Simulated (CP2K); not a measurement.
# CH3BOSe (SMILES B[Se]C=O): a chain of runs

Aim: a geometry optimisation (PM3), then the harmonic vibrations of CH3BOSe. 

The calculation is run with CP2K 2026.2.

2 further runs of the same task are left out: 2 set aside as unsound or not needed.

### 1 The molecule

CH3BOSe has 7 atoms, charge 0, and is taken as a singlet. As SMILES, `B[Se]C=O`. Geometry: a GFN2-xTB relaxation, a rough one for these elements and not checked as a minimum. This is one conformer, not always the lowest. The run starts from this shape.

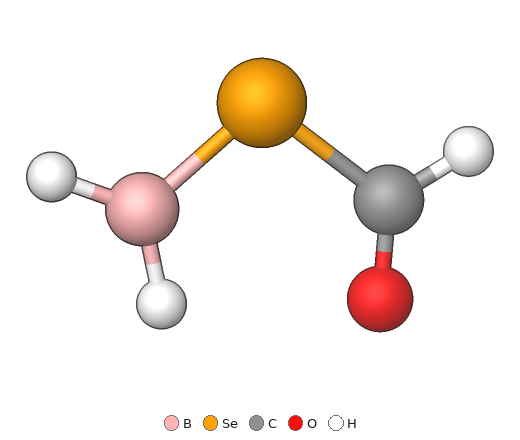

The structure, seen from a chosen angle (boron pink, selenium orange, carbon grey, oxygen red, hydrogen white).

### 2 A structure relaxation at PM3 (run 1)

File mol.inp:

```
&GLOBAL
 PROJECT mol
 RUN_TYPE GEO_OPT
 PRINT_LEVEL LOW
&END
&FORCE_EVAL
 METHOD Quickstep
 &DFT
  CHARGE 0
  MULTIPLICITY 1
  ! Quickstep
  &QS
   METHOD PM3
   EPS_DEFAULT 1.0E-10
   &SE
    &COULOMB
     CUTOFF [angstrom] 50
     RC_RANGE [angstrom] 0
    &END
    &EXCHANGE
     CUTOFF [angstrom] 50
     RC_RANGE [angstrom] 0
    &END
   &END
  &END
  ! no periodic images
  &POISSON
   PERIODIC NONE
   POISSON_SOLVER ANALYTIC
  &END
  ! self-consistent field
  &SCF
   SCF_GUESS ATOMIC
   EPS_SCF 1.0E-07
   MAX_SCF 100
   ADDED_MOS 2
   &DIAGONALIZATION
    ALGORITHM STANDARD
   &END
   &MIXING
    METHOD DIRECT_P_MIXING
    ALPHA 0.4
   &END
  &END
  &PRINT
   &MOMENTS
    PERIODIC F
    REFERENCE COM
    MAX_MOMENT 1
   &END
   &MULLIKEN OFF
   &END
   &HIRSHFELD OFF
   &END
  &END
 &END
 ! atoms, cell and kinds
 &SUBSYS
  ! box in angstrom
  &CELL
   ABC [angstrom] 14.5 16.8 13
   PERIODIC NONE
  &END
  &COORD
   B      6.976530     9.652790     6.650255
   Se     8.453740     8.537530     6.989415
   C      7.753690     6.808390     6.435955
   O      6.658420     6.650300     6.010585
   H      6.003550     9.179540     6.217495
   H      7.076820    10.790510     6.883415
   H      8.496450     6.009490     6.568215
  &END
 &END
&END
&MOTION
 &GEO_OPT
  OPTIMIZER LBFGS
  MAX_ITER 100
  MAX_FORCE 1.0E-04
  RMS_FORCE 6.7E-05
 &END
 ! extra output
 &PRINT
  &TRAJECTORY
   &EACH
    GEO_OPT 1
   &END
  &END
  &FORCES ON
   &EACH
    GEO_OPT 1
   &END
  &END
  &RESTART OFF
  &END
  &RESTART_HISTORY OFF
  &END
 &END
&END
```

Started as:

```bash
$ OMP_NUM_THREADS=1 cp2k.psmp -i mol.inp > mol.out 2>&1
```

The log of the run:

```text
CP2K| version string:                                       CP2K version 2026.2
 CP2K| Input file name                                                   mol.inp

 GLOBAL| Basis set file name                                           BASIS_SET
 GLOBAL| Potential file name                                           POTENTIAL
 GLOBAL| Coordinate file name                                      __STD_INPUT__
 GLOBAL| Method name                                                        CP2K
 GLOBAL| Project name                                                        mol
 GLOBAL| Run type                                                        GEO_OPT
 GLOBAL| FFT library                                                       FFTW3
 GLOBAL| Diagonalization library                                       ScaLAPACK
 GLOBAL| Global print level                                                  LOW
 GLOBAL| Total number of message passing processes                             1
 GLOBAL| Number of threads for this process                                    1
 GLOBAL| CPU model name                                                  UNKNOWN

 GENERATE|  Preliminary Number of Bonds generated:                             0
 GENERATE|  Achieved consistency in connectivity generation.

                                   2008 - 2015

 SEMIEMPIRICAL|                             Coulomb Integral cutoff/taper values
 SEMIEMPIRICAL| Cutoff [a.u.]                                             94.486
 SEMIEMPIRICAL| Taper  [a.u.]                                             94.486
 SEMIEMPIRICAL| Range  [a.u.]                                              0.000

 SEMIEMPIRICAL|                            Exchange Integral cutoff/taper values
 SEMIEMPIRICAL| Cutoff [a.u.]                                             94.486
 SEMIEMPIRICAL| Taper  [a.u.]                                             94.486
 SEMIEMPIRICAL| Range  [a.u.]                                              0.000

 TOTAL NUMBERS AND MAXIMUM NUMBERS

  Total number of            - Atomic kinds:                                   5
                             - Atoms:                                          7
                             - Shell sets:                                    11
                             - Shells:                                        11
                             - Primitive Cartesian functions:                 66
                             - Cartesian basis functions:                     19
                             - Spherical basis functions:                     19

  Maximum angular momentum of the orbital basis functions:                     1

 SCF PARAMETERS         Density guess:                                    ATOMIC
                        --------------------------------------------------------
                        max_scf:                                             100
                        max_scf_history:                                       0
                        max_diis:                                              4
                        --------------------------------------------------------
                        eps_scf:                                        1.00E-07
                        eps_scf_history:                                0.00E+00
                        eps_diis:                                       1.00E-01
                        eps_eigval:                                     1.00E-05
                        --------------------------------------------------------
                        level_shift [a.u.]:                             0.000000
                        added MOs                                         2    0
                        --------------------------------------------------------
                        Mixing method:                           DIRECT_P_MIXING
                        --------------------------------------------------------
                        No outer SCF

 *******************************************************************************
 ***                     STARTING GEOMETRY OPTIMIZATION                      ***
 ***                                 L-BFGS                                  ***
 *******************************************************************************

 L-BFGS| RUNNING THE L-BFGS-B CODE
 L-BFGS| Machine precision = 2.220D-16

 L-BFGS| N =           21    M =            5
 L-BFGS| This problem is unconstrained.

 L-BFGS| At X0         0 variables are exactly at the bounds

 --------------------------
 OPTIMIZATION STEP:      1
 --------------------------

 Extrapolation method: initial_guess

 Number of electrons:                                                         22
 Number of occupied orbitals:                                                 11
 Number of molecular orbitals:                                                13

 Number of orbital functions:                                                 19
 Number of independent orbital functions:                                     19

 SCF WAVEFUNCTION OPTIMIZATION

[... 44 lines left out ...]
 SE_DIPOLE| Derivative [a.u.]       0.00000000       0.00000000       0.00000000
[... 74 lines left out ...]
  Step     Update method      Time    Convergence         Total energy    Change
[... 60 lines left out ...]
 OPT| Convergence limit for maximum step size                       0.0030000000
[... 60 lines left out ...]
  *** SCF run converged in    26 steps ***
[... 30 lines left out ...]
 OPT| Maximum step size is converged                                          NO
[... 68 lines left out ...]
  Total energy [eV]:                                         -710.57729712610467
[... 26 lines left out ...]
 OPT| Convergence limit for RMS step size                           0.0015000000
[... 59 lines left out ...]
  Heat of formation [kcal/mol]:                               -20.58264466701000
[... 24 lines left out ...]
 OPT| RMS step size is converged                                              NO
[... 58 lines left out ...]
 SE_DIPOLE| Dipole type                                             non-periodic
[... 25 lines left out ...]
 OPT| Convergence limit for maximum gradient                        0.0001000000
[... 55 lines left out ...]
 SE_DIPOLE| Moment [a.u.]           0.10417894      -0.02625114       0.03159570
[... 25 lines left out ...]
 OPT| Maximum gradient is converged                                           NO
[... 57 lines left out ...]
 SE_DIPOLE| Moment [Debye]          0.30981644       0.04403220       0.11659131
[... 27 lines left out ...]
 OPT| Convergence limit for RMS gradient                            0.0000670000
[... 53 lines left out ...]
 SE_DIPOLE| Derivative [a.u.]       0.00000000       0.00000000       0.00000000
[... 27 lines left out ...]
 OPT| RMS gradient is converged                                               NO
[... 63 lines left out ...]
 OPT| Total energy [hartree]                                      -26.1144293719
[... 37 lines left out ...]
  Step     Update method      Time    Convergence         Total energy    Change
[... 48 lines left out ...]
 OPT| Convergence limit for maximum step size                       0.0030000000
[... 51 lines left out ...]
  *** SCF run converged in    17 steps ***
[... 30 lines left out ...]
 OPT| Maximum step size is converged                                          NO
[... 55 lines left out ...]
  Total energy [eV]:                                         -710.61592077512341
[... 26 lines left out ...]
 OPT| Convergence limit for RMS step size                           0.0015000000
[... 52 lines left out ...]
  Heat of formation [kcal/mol]:                               -21.50199957940843
[... 24 lines left out ...]
 OPT| RMS step size is converged                                              NO
[... 54 lines left out ...]
 SE_DIPOLE| Dipole type                                             non-periodic
[... 25 lines left out ...]
 OPT| Convergence limit for maximum gradient                        0.0001000000
[... 54 lines left out ...]
 SE_DIPOLE| Moment [a.u.]           0.10054035      -0.03802983       0.02845014
[... 25 lines left out ...]
 OPT| Maximum gradient is converged                                           NO
[... 52 lines left out ...]
 SE_DIPOLE| Moment [Debye]          0.24623289      -0.10916917       0.06687251
[... 27 lines left out ...]
 OPT| Convergence limit for RMS gradient                            0.0000670000
[... 53 lines left out ...]
 SE_DIPOLE| Derivative [a.u.]       0.00000000       0.00000000       0.00000000
[... 27 lines left out ...]
 OPT| RMS gradient is converged                                               NO
[... 55 lines left out ...]
 OPT| Total energy [hartree]                                      -26.1148873970
[... 37 lines left out ...]
  Step     Update method      Time    Convergence         Total energy    Change
[... 46 lines left out ...]
 OPT| Convergence limit for maximum step size                       0.0030000000
[... 48 lines left out ...]
  *** SCF run converged in    14 steps ***
[... 30 lines left out ...]
 OPT| Maximum step size is converged                                          NO
[... 54 lines left out ...]
  Total energy [eV]:                                         -710.62229980230882
[... 26 lines left out ...]
 OPT| Convergence limit for RMS step size                           0.0015000000
[... 54 lines left out ...]
  Heat of formation [kcal/mol]:                               -21.56410977915838
[... 1 line left out ...]
 SE_DIPOLE| Dipole type                                             non-periodic
 SE_DIPOLE| Moment [a.u.]           0.09481844      -0.03952867       0.02657241
 SE_DIPOLE| Moment [Debye]          0.24100440      -0.10047185       0.06754033
 SE_DIPOLE| Derivative [a.u.]       0.00000000       0.00000000       0.00000000

 ENERGY| Total FORCE_EVAL ( QS ) energy [hartree]            -26.114890184756469

 L-BFGS| At iterate   22    f= -2.61149D+01    |proj g|=  6.86684D-05

 OPT| **************************************************************************
 OPT| Step number                                                             22
 OPT| Optimization method                                                  LBFGS
 OPT| Total energy [hartree]                                      -26.1148901848
 OPT| Effective energy change [hartree]                            -0.0000000510
 OPT| Decrease in energy                                                     YES
 OPT| Used time [s]                                                        0.017
 OPT|
 OPT| Maximum step size                                             0.0002788181
 OPT| Convergence limit for maximum step size                       0.0030000000
 OPT| Maximum step size is converged                                         YES
 OPT|
 OPT| RMS step size                                                 0.0001009905
 OPT| Convergence limit for RMS step size                           0.0015000000
 OPT| RMS step size is converged                                             YES
 OPT|
 OPT| Maximum gradient                                              0.0000686684
 OPT| Convergence limit for maximum gradient                        0.0001000000
 OPT| Maximum gradient is converged                                          YES
 OPT|
 OPT| RMS gradient                                                  0.0000304322
 OPT| Convergence limit for RMS gradient                            0.0000670000
 OPT| RMS gradient is converged                                              YES
 OPT| **************************************************************************
 OPT| Estimated peak process memory after this step [MiB]                    139

 *******************************************************************************
 ***                    GEOMETRY OPTIMIZATION COMPLETED                      ***
 *******************************************************************************

 write_final_structure: Optimization converged, writing XYZ file gladly:
  mol-FINAL-1_22.xyz

 write_final_structure: Optimization converged, writing CIF file gladly:
  mol-FINAL-1_22.cif

 write_final_structure: Done!

                    Reevaluating energy at the minimum

 Extrapolation method: ASPC

 Number of electrons:                                                         22
 Number of occupied orbitals:                                                 11
 Number of molecular orbitals:                                                13

 Number of orbital functions:                                                 19
 Number of independent orbital functions:                                     19

 SCF WAVEFUNCTION OPTIMIZATION

  Step     Update method      Time    Convergence         Total energy    Change
  ------------------------------------------------------------------------------
     1 P_Mix/Diag. 0.40E+00    0.0     0.00047490       -26.1148890036 -2.61E+01
     2 P_Mix/Diag. 0.40E+00    0.0     0.00035155       -26.1148893291 -3.25E-07
     3 DIIS/Diag.  0.56E-04    0.0     0.00043779       -26.1148895817 -2.53E-07
     4 DIIS/Diag.  0.19E-04    0.0     0.00003837       -26.1148901776 -5.96E-07
     5 DIIS/Diag.  0.29E-04    0.0     0.00002423       -26.1148901701  7.56E-09
     6 DIIS/Diag.  0.23E-04    0.0     0.00009935       -26.1148901752 -5.11E-09
     7 DIIS/Diag.  0.13E-05    0.0     0.00000425       -26.1148901847 -9.53E-09
     8 DIIS/Diag.  0.74E-06    0.0     0.00000402       -26.1148901847 -1.41E-11
     9 DIIS/Diag.  0.23E-06    0.0     0.00000174       -26.1148901848 -6.46E-12
    10 DIIS/Diag.  0.86E-07    0.0     0.00000033       -26.1148901848 -1.15E-12
    11 DIIS/Diag.  0.61E-07    0.0     0.00000025       -26.1148901848 -9.95E-14
    12 DIIS/Diag.  0.40E-07    0.0     0.00000052       -26.1148901848 -7.11E-14
    13 DIIS/Diag.  0.53E-07    0.0     0.00000032       -26.1148901848  6.39E-14
    14 DIIS/Diag.  0.31E-07    0.0     0.00000007       -26.1148901848 -7.82E-14

  *** SCF run converged in    14 steps ***

  Core-core repulsion energy [eV]:                           1070.49729190118046
  Core Hamiltonian energy [eV]:                             -1126.25181606597698
  Two-electron integral energy [eV]:                        -1309.73555404885178
  Electronic energy [eV]:                                   -1781.11959309040276

  Total energy [eV]:                                         -710.62230118922241

  Atomic reference energy [eV]:                               709.68719295901735
  Heat of formation [kcal/mol]:                               -21.56410977916729

 SE_DIPOLE| Dipole type                                             non-periodic
 SE_DIPOLE| Moment [a.u.]           0.09481900      -0.03952875       0.02657259
 SE_DIPOLE| Moment [Debye]          0.24100584      -0.10047206       0.06754077
 SE_DIPOLE| Derivative [a.u.]       0.00000000       0.00000000       0.00000000

 ENERGY| Total FORCE_EVAL ( QS ) energy [hartree]            -26.114890184756462

 MEMORY| Estimated peak process memory [MiB]                                 139

 -------------------------------------------------------------------------------
 -                                                                             -
 -                                T I M I N G                                  -
 -                                                                             -
 -------------------------------------------------------------------------------
 SUBROUTINE                       CALLS  ASD         SELF TIME        TOTAL TIME
                                MAXIMUM       AVERAGE  MAXIMUM  AVERAGE  MAXIMUM
 CP2K                                 1  1.0    0.002    0.002    0.513    0.513
 cp_geo_opt                           1  2.0    0.000    0.000    0.506    0.506
 geoopt_lbfgs                         1  3.0    0.001    0.001    0.506    0.506
 cp_eval_at                          25  5.0    0.003    0.003    0.499    0.499
 cp_opt_gopt_step                    22  4.0    0.003    0.003    0.489    0.489
 qs_forces                           24  6.0    0.002    0.002    0.480    0.480
 qs_energies                         25  6.9    0.001    0.001    0.470    0.470
 scf_env_do_scf                      25  7.9    0.001    0.001    0.431    0.431
 scf_env_do_scf_inner_loop          434  8.9    0.014    0.014    0.430    0.430
 qs_scf_new_mos                     434  9.9    0.003    0.003    0.303    0.303
 calculate_dm_sparse                458 10.9    0.002    0.002    0.202    0.202
 cp_dbcsr_plus_fm_fm_t              458 11.9    0.003    0.003    0.200    0.200
 dbcsr_multiply_generic             458 12.9    0.010    0.010    0.151    0.151
 rebuild_ks_matrix                  458 10.8    0.001    0.001    0.095    0.095
 build_se_fock_matrix               458 11.8    0.003    0.003    0.094    0.094
 -------------------------------------------------------------------------------

 -------------------------------------------------------------------------------
```

It took 0.71 s on 1 thread of Arm Neoverse V2, shared host.

Step by step:

```
step  energy from the first frame kept (eV)  largest force (eV/Å)
   1                                 0.0000                1.0357
   2                                -0.0084                0.5681
   3                                -0.0212                0.2812
   4                                -0.0237                0.2158
   5                                -0.0283                0.2172
   6                                -0.0386                0.3082
   7                                -0.0420                0.6079
   8                                -0.0512                0.3590
   9                                -0.0537                0.1084
  10                                -0.0547                0.1105
  11                                -0.0565                0.1499
  12                                -0.0599                0.2438
  13                                -0.0636                0.1935
  14                                -0.0653                0.1262
  15                                -0.0658                0.1663
  16                                -0.0661                0.0427
  17                                -0.0661                0.0416
  18                                -0.0662                0.0384
  19                                -0.0662                0.0307
  20                                -0.0662                0.0330
  21                                -0.0662                0.0060
  22                                -0.0662                0.0038
  23                                -0.0662                0.0038
```

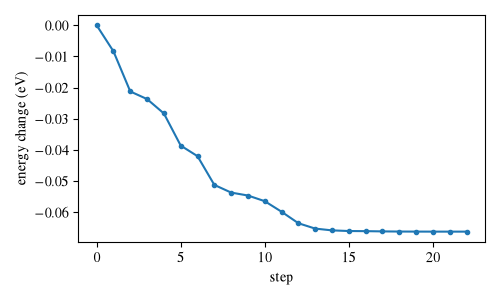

Energy along the run.

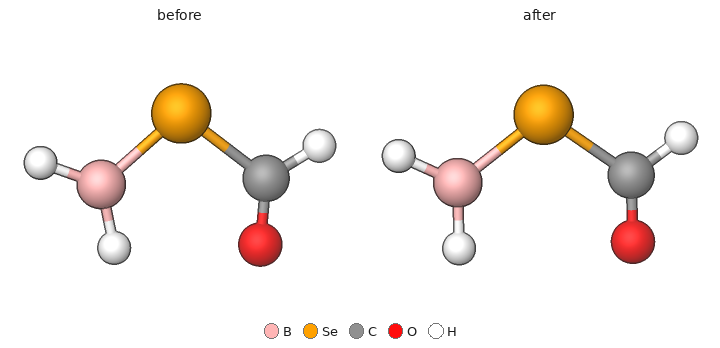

Before and after, at one scale.

After the run. Bond lengths: B1–Se2 1.927 Å, Se2–C3 1.937 Å, C3–O4 1.191 Å, B1–H5 1.175 Å, B1–H6 1.177 Å, C3–H7 1.099 Å. Angles: B1–Se2–C3 107.2°, Se2–C3–O4 127.5°, Se2–B1–H5 125.7°, Se2–B1–H6 117.1°, Se2–C3–H7 108.9°, O4–C3–H7 123.6°, H5–B1–H6 117.2°.

[end of part 1 of 2]
